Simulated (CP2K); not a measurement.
# A workflow on CH5ClSSn (SMILES C[S][SnH2][Cl])

We compute a geometry optimisation (GFN1-xTB), then a geometry optimisation, then a band of images between two shapes (GFN1-xTB) of CH5ClSSn. 

The results are computed with CP2K 2026.2.

4 further runs of the same task are left out: 4 set aside as unsound or not needed.

## Step 1: Starting point

CH5ClSSn: 9 atoms, total charge 0, spin state singlet. As SMILES, `C[S][SnH2][Cl]`. Geometry: a GFN2-xTB relaxation, a rough one for these elements and not checked as a minimum. This is one conformer, not always the lowest. The run starts from this shape.

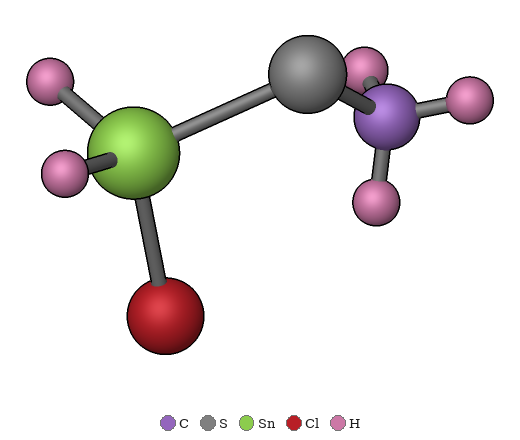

Viewed from a chosen angle; carbon purple, sulfur grey, tin green, chlorine red, hydrogen pink.

## Step 2: A geometry optimisation at GFN1-xTB (run 1)

molecule.xyz reads:

```xyz
9

C     -0.080040     1.387250    -0.976940
S      1.306370     0.617110    -0.087040
Sn     0.261600    -1.244810     1.041880
Cl    -1.385500    -2.025430    -0.378050
H     -0.650450     0.633370    -1.508850
H     -0.709630     1.934530    -0.284330
H      0.375710     2.072410    -1.683990
H      1.402450    -2.489260     1.338710
H     -0.520520    -0.885170     2.538610
```

run.inp reads:

```
&GLOBAL
    PROJECT run
    RUN_TYPE GEO_OPT
    PRINT_LEVEL LOW
&END

&FORCE_EVAL
    METHOD QUICKSTEP
    &DFT
        &QS
            METHOD XTB
            EPS_DEFAULT 1.0E-10
            &XTB
                GFN_TYPE 1
                CHECK_ATOMIC_CHARGES F
            &END
        &END
        &POISSON
            PERIODIC NONE
            POISSON_SOLVER ANALYTIC
        &END
        &SCF
            SCF_GUESS ATOMIC
            EPS_SCF 1.0E-07
            MAX_SCF 100
            ADDED_MOS 2
            &DIAGONALIZATION
                ALGORITHM STANDARD
            &END
            &MIXING
                METHOD BROYDEN_MIXING
                ALPHA 0.4
                NBUFFER 8
            &END
            &SMEAR ON
                METHOD FERMI_DIRAC
                ELECTRONIC_TEMPERATURE [K] 300
            &END
        &END
        &PRINT
            &MOMENTS
                PERIODIC F
                REFERENCE COM
                MAX_MOMENT 1
            &END
            &MULLIKEN OFF
            &END
            &HIRSHFELD OFF
            &END
        &END
    &END
    &SUBSYS
        &CELL
            ABC 14.8 16.6 16.2
            PERIODIC NONE
        &END
        &TOPOLOGY
            COORD_FILE_NAME molecule.xyz
            COORD_FILE_FORMAT XYZ
            &CENTER_COORDINATES
            &END
        &END
    &END
&END

&MOTION
    &GEO_OPT
        OPTIMIZER BFGS
        MAX_ITER 100
        MAX_FORCE 4.5E-04
        RMS_FORCE 3.0E-04
    &END
    &PRINT
        &TRAJECTORY
            &EACH
                GEO_OPT 1
            &END
        &END
        &FORCES ON
            &EACH
                GEO_OPT 1
            &END
        &END
        &RESTART OFF
        &END
        &RESTART_HISTORY OFF
        &END
    &END
&END
```

Command:

```console
$ OMP_NUM_THREADS=1 cp2k.psmp -i run.inp > run.out 2>&1
```

The program printed:

```text
CP2K| version string:                                       CP2K version 2026.2
 CP2K| Input file name                                                   run.inp

 GLOBAL| Basis set file name                                           BASIS_SET
 GLOBAL| Potential file name                                           POTENTIAL
 GLOBAL| Coordinate file name                                       molecule.xyz
 GLOBAL| Method name                                                        CP2K
 GLOBAL| Project name                                                        run
 GLOBAL| Run type                                                        GEO_OPT
 GLOBAL| FFT library                                                       FFTW3
 GLOBAL| Diagonalization library                                       ScaLAPACK
 GLOBAL| Global print level                                                  LOW
 GLOBAL| Total number of message passing processes                             1
 GLOBAL| Number of threads for this process                                    1
 GLOBAL| CPU model name                          AMD EPYC 7R43 64-Core Processor

 GENERATE|  Preliminary Number of Bonds generated:                             0
 GENERATE|  Achieved consistency in connectivity generation.

 TOTAL NUMBERS AND MAXIMUM NUMBERS

  Total number of            - Atomic kinds:                                   5
                             - Atoms:                                          9
                             - Shell sets:                                    21
                             - Shells:                                        21
                             - Primitive Cartesian functions:                146
                             - Cartesian basis functions:                     44
                             - Spherical basis functions:                     41

  Maximum angular momentum of the orbital basis functions:                     2

 SCF PARAMETERS         Density guess:                                    ATOMIC
                        --------------------------------------------------------
                        max_scf:                                             100
                        max_scf_history:                                       0
                        max_diis:                                              4
                        --------------------------------------------------------
                        eps_scf:                                        1.00E-07
                        eps_scf_history:                                0.00E+00
                        eps_diis:                                       1.00E-01
                        eps_eigval:                                     1.00E-05
                        --------------------------------------------------------
                        level_shift [a.u.]:                             0.000000
                        added MOs                                         2    0
                        --------------------------------------------------------
                        Mixing method:                            BROYDEN_MIXING
                                                charge density mixing in g-space
                        --------------------------------------------------------
                        Smear method:                                FERMI_DIRAC
                        Electronic temperature [K]:                        300.0
                        Electronic temperature [a.u.]:                  9.50E-04
                        Accuracy threshold:                             1.00E-10
                        --------------------------------------------------------
                        No outer SCF

 BFGS| Use rational function optimization for step estimation:                NO
 BFGS| Use model Hessian for initial guess:                                  YES
 BFGS| Restart Hessian:                                                       NO
 BFGS| Trust radius:                                                       0.472

 *******************************************************************************
 ***                     STARTING GEOMETRY OPTIMIZATION                      ***
 ***                                   BFGS                                  ***
 *******************************************************************************

 Extrapolation method: initial_guess

 Number of electrons:                                                         26
 Number of occupied orbitals:                                                 13
 Number of molecular orbitals:                                                15

 Number of orbital functions:                                                 41
 Number of independent orbital functions:                                     41

 SCF WAVEFUNCTION OPTIMIZATION

  Step     Update method      Time    Convergence         Total energy    Change
  ------------------------------------------------------------------------------
     1 NoMix/Diag. 0.40E+00    0.0     0.45344138       -15.2604891677 -1.53E+01
     2 Mixing/Diag.0.40E+00    0.0     0.40322763       -15.2019201072  5.86E-02
[... 64 lines left out ...]
  Fermi energy:                                                -0.29712979764427
[... 70 lines left out ...]
  Dispersion energy:                                           -0.00370334524566
[... 36 lines left out ...]
 OPT| Convergence limit for maximum gradient                        0.0004500000
[... 74 lines left out ...]
 TB_DIPOLE| Dipole type                                             non-periodic
[... 84 lines left out ...]
  *** SCF run converged in    29 steps ***
[... 24 lines left out ...]
 OPT| Total energy [hartree]                                      -15.2882169139
[... 73 lines left out ...]
  Dispersion energy:                                           -0.00370881224949
[... 36 lines left out ...]
 OPT| Convergence limit for maximum gradient                        0.0004500000
[... 69 lines left out ...]
 TB_DIPOLE| Dipole type                                             non-periodic
[... 78 lines left out ...]
  *** SCF run converged in    23 steps ***
[... 24 lines left out ...]
 OPT| Total energy [hartree]                                      -15.2883571112
[... 73 lines left out ...]
  Dispersion energy:                                           -0.00371121106454
[... 36 lines left out ...]
 OPT| Convergence limit for maximum gradient                        0.0004500000
[... 60 lines left out ...]
 TB_DIPOLE| Dipole type                                             non-periodic
[... 85 lines left out ...]
  *** SCF run converged in    30 steps ***
[... 24 lines left out ...]
 OPT| Total energy [hartree]                                      -15.2883748617
[... 70 lines left out ...]
  Dispersion energy:                                           -0.00371295981224
[... 36 lines left out ...]
 OPT| Convergence limit for maximum gradient                        0.0004500000
[... 63 lines left out ...]
 TB_DIPOLE| Dipole type                                             non-periodic
[... 77 lines left out ...]
  *** SCF run converged in    22 steps ***
[... 24 lines left out ...]
 OPT| Total energy [hartree]                                      -15.2884079297
[... 76 lines left out ...]
  Dispersion energy:                                           -0.00365472862985
[... 36 lines left out ...]
 OPT| Convergence limit for maximum gradient                        0.0004500000
[... 65 lines left out ...]
 TB_DIPOLE| Dipole type                                             non-periodic
[... 82 lines left out ...]
  *** SCF run converged in    27 steps ***
[... 24 lines left out ...]
 OPT| Total energy [hartree]                                      -15.2885814969
[... 99 lines left out ...]
  Dispersion energy:                                           -0.00365248492944
[... 36 lines left out ...]
 OPT| Convergence limit for maximum gradient                        0.0004500000
[... 70 lines left out ...]
 TB_DIPOLE| Dipole type                                             non-periodic
[... 111 lines left out ...]
  *** SCF run converged in    56 steps ***
[... 24 lines left out ...]
 OPT| Total energy [hartree]                                      -15.2885836325
[... 80 lines left out ...]
  Dispersion energy:                                           -0.00364782008571
[... 36 lines left out ...]
 OPT| Convergence limit for maximum gradient                        0.0004500000
[... 68 lines left out ...]
 TB_DIPOLE| Dipole type                                             non-periodic
[... 77 lines left out ...]
  *** SCF run converged in    22 steps ***
[... 24 lines left out ...]
 OPT| Total energy [hartree]                                      -15.2885864534
[... 72 lines left out ...]
  Dispersion energy:                                           -0.00365078012182
[... 36 lines left out ...]
 OPT| Convergence limit for maximum gradient                        0.0004500000
[... 61 lines left out ...]
 TB_DIPOLE| Dipole type                                             non-periodic
[... 80 lines left out ...]
  *** SCF run converged in    25 steps ***
[... 24 lines left out ...]
 OPT| Total energy [hartree]                                      -15.2885867013
[... 5 lines left out ...]
 OPT| Decrease in energy                                                     YES
 OPT| Used time [s]                                                        0.072
 OPT|
 OPT| Maximum step size                                             0.0007425136
 OPT| Convergence limit for maximum step size                       0.0030000000
 OPT| Maximum step size is converged                                         YES
 OPT|
 OPT| RMS step size                                                 0.0003561415
 OPT| Convergence limit for RMS step size                           0.0015000000
 OPT| RMS step size is converged                                             YES
 OPT|
 OPT| Maximum gradient                                              0.0000162304
 OPT| Convergence limit for maximum gradient                        0.0004500000
 OPT| Maximum gradient is converged                                          YES
 OPT|
 OPT| RMS gradient                                                  0.0000059159
 OPT| Convergence limit for RMS gradient                            0.0003000000
 OPT| RMS gradient is converged                                              YES
 OPT| **************************************************************************
 OPT| Estimated peak process memory after this step [MiB]                    200

 *******************************************************************************
 ***                    GEOMETRY OPTIMIZATION COMPLETED                      ***
 *******************************************************************************

 write_final_structure: Optimization converged, writing XYZ file gladly:
  run-FINAL-1_45.xyz

 write_final_structure: Optimization converged, writing CIF file gladly:
  run-FINAL-1_45.cif

 write_final_structure: Done!

                    Reevaluating energy at the minimum

 Extrapolation method: ASPC

 Number of electrons:                                                         26
 Number of occupied orbitals:                                                 13
 Number of molecular orbitals:                                                15

 Number of orbital functions:                                                 41
 Number of independent orbital functions:                                     41

 SCF WAVEFUNCTION OPTIMIZATION

  Step     Update method      Time    Convergence         Total energy    Change
  ------------------------------------------------------------------------------
     1 NoMix/Diag. 0.40E+00    0.0     0.00048796       -15.2885862881 -1.53E+01
     2 Mixing/Diag.0.40E+00    0.0     0.24607887       -15.2877788593  8.07E-04
     3 Broy./Diag. 0.40E+00    0.0     0.24030927       -15.2875747326  2.04E-04
     4 Broy./Diag. 0.40E+00    0.0     0.00135547       -15.2895343501 -1.96E-03
     5 Broy./Diag. 0.40E+00    0.0     0.00354911       -15.2893222200  2.12E-04
     6 Broy./Diag. 0.40E+00    0.0     0.00246692       -15.2888994842  4.23E-04
     7 Broy./Diag. 0.40E+00    0.0     0.00013132       -15.2886577893  2.42E-04
     8 Broy./Diag. 0.40E+00    0.0     0.00045512       -15.2886199509  3.78E-05
     9 Broy./Diag. 0.40E+00    0.0     0.00003276       -15.2885997165  2.02E-05
    10 Broy./Diag. 0.40E+00    0.0     0.00014209       -15.2885933690  6.35E-06
    11 Broy./Diag. 0.40E+00    0.0     0.00000075       -15.2885895338  3.84E-06
    12 Broy./Diag. 0.40E+00    0.0     0.00000220       -15.2885893236  2.10E-07
    13 Broy./Diag. 0.40E+00    0.0     0.00000475       -15.2885887795  5.44E-07
    14 Broy./Diag. 0.40E+00    0.0     0.00001874       -15.2885878063  9.73E-07
    15 Broy./Diag. 0.40E+00    0.0     0.00000162       -15.2885870936  7.13E-07
    16 Broy./Diag. 0.40E+00    0.0     0.00001338       -15.2885870547  3.89E-08
    17 Broy./Diag. 0.40E+00    0.0     0.00000039       -15.2885866749  3.80E-07
    18 Broy./Diag. 0.40E+00    0.0     0.00000109       -15.2885867049 -2.99E-08
    19 Broy./Diag. 0.40E+00    0.0     0.00000020       -15.2885866342  7.07E-08
    20 Broy./Diag. 0.40E+00    0.0     0.00000021       -15.2885866595 -2.53E-08
    21 Broy./Diag. 0.40E+00    0.0     0.00000018       -15.2885866724 -1.29E-08
    22 Broy./Diag. 0.40E+00    0.0     0.00000004       -15.2885866871 -1.47E-08

  *** SCF run converged in    22 steps ***

  Core Hamiltonian energy:                                    -15.36729886463064
  Repulsive potential energy:                                   0.07699000382141
  Electronic energy:                                            0.00577736300290
  DFTB3 3rd order energy:                                      -0.00040384253327
  Dispersion energy:                                           -0.00365134674440
  Correction for halogen bonding:                               0.00000000000000
  Electronic entropic energy:                                  -0.00000000000000
  Fermi energy:                                                -0.28275705558418

  Total energy:                                               -15.28858668708401
  Total energy (extrapolated to T->0):                        -15.28858668708401

 TB_DIPOLE| Dipole type                                             non-periodic
 TB_DIPOLE| Ref. Point [Bohr]      14.20724764      14.18622696      15.26261855
 TB_DIPOLE| Moment [a.u.]           0.32025365       0.61956101       0.53507394
 TB_DIPOLE| Moment [Debye]          0.81400351       1.57476687       1.36002218
 TB_DIPOLE| Derivative [a.u.]       0.00000000       0.00000000       0.00000000

 ENERGY| Total FORCE_EVAL ( QS ) energy [hartree]            -15.288586687084006

 MEMORY| Estimated peak process memory [MiB]                                 200

 -------------------------------------------------------------------------------
 -                                                                             -
 -                                T I M I N G                                  -
 -                                                                             -
 -------------------------------------------------------------------------------
 SUBROUTINE                       CALLS  ASD         SELF TIME        TOTAL TIME
                                MAXIMUM       AVERAGE  MAXIMUM  AVERAGE  MAXIMUM
 CP2K                                 1  1.0    0.010    0.010    3.596    3.596
 cp_geo_opt                           1  2.0    0.000    0.000    3.479    3.479
 geoopt_bfgs                          1  3.0    0.012    0.012    3.479    3.479
 cp_eval_at                          47  4.0    0.008    0.008    3.413    3.413
 qs_forces                           46  5.0    0.005    0.005    3.345    3.345
 qs_energies                         47  6.0    0.003    0.003    3.259    3.259
 scf_env_do_scf                      47  7.0    0.002    0.002    2.799    2.799
 scf_env_do_scf_inner_loop         1339  8.0    0.069    0.069    2.795    2.795
 qs_scf_new_mos                    1339  9.0    0.013    0.013    2.276    2.276
 cp_dbcsr_plus_fm_fm_t             1432 10.9    0.017    0.017    1.312    1.312
 calculate_dm_sparse               1386 10.0    0.008    0.008    1.282    1.282
 dbcsr_multiply_generic            1652 12.0    0.057    0.057    1.095    1.095
 eigensolver                       1340 10.0    0.092    0.092    0.663    0.663
 make_m2s                          3304 13.0    0.032    0.032    0.603    0.603
 cp_fm_syevd                       1432 10.8    0.006    0.006    0.505    0.505
 -------------------------------------------------------------------------------

 -------------------------------------------------------------------------------
```

Wall time 4.8 s (1 thread of AMD EPYC 7R43 (Zen 3), shared host); peak memory 0.19 GiB.

Steps, from the record of the run:

```csv
step,energy from the first frame kept (eV),largest force (eV/Å)
1,0.0000,0.4760
3,-0.0122,0.0694
5,-0.0154,0.0396
7,-0.0162,0.0177
9,-0.0165,0.0267
11,-0.0170,0.0360
13,-0.0178,0.0251
15,-0.0182,0.0172
17,-0.0184,0.0170
19,-0.0189,0.0463
21,-0.0199,0.0462
23,-0.0213,0.0529
25,-0.0214,0.0633
27,-0.0219,0.0129
29,-0.0220,0.0131
31,-0.0221,0.0029
33,-0.0221,0.0106
35,-0.0221,0.0132
37,-0.0221,0.0078
39,-0.0222,0.0185
41,-0.0222,0.0135
43,-0.0223,0.0052
45,-0.0223,0.0009
46,-0.0223,0.0009
```

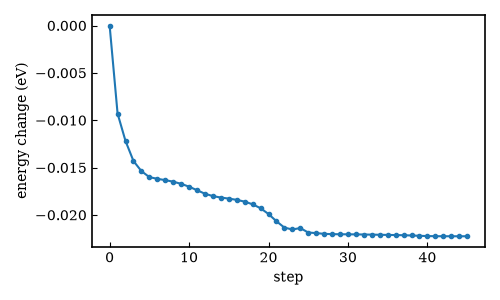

Energy along the run.

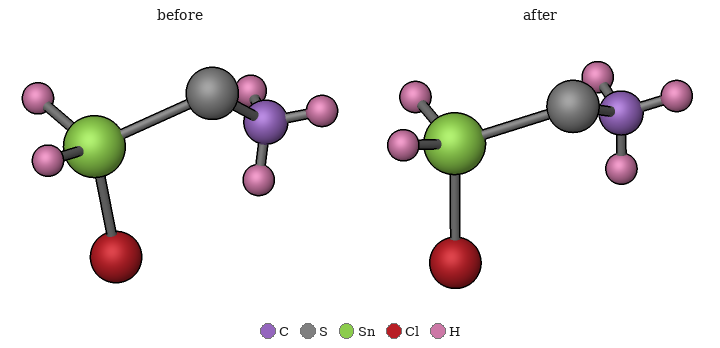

Before and after, at one scale.

After the run. Bond lengths: C1–S2 1.808 Å, S2–Sn3 2.352 Å, Sn3–Cl4 2.332 Å, C1–H5 1.087 Å, C1–H6 1.087 Å, C1–H7 1.088 Å, Sn3–H8 1.670 Å, Sn3–H9 1.674 Å. Some angles: C1–S2–Sn3 102.6°, S2–Sn3–Cl4 110.6°, S2–C1–H5 111.3°, S2–C1–H6 111.5°, S2–C1–H7 105.8°, S2–Sn3–H8 108.9°, S2–Sn3–H9 115.6°, Cl4–Sn3–H8 105.8°, Cl4–Sn3–H9 103.0°, H5–C1–H6 109.7°.

[end of part 1 of 3]
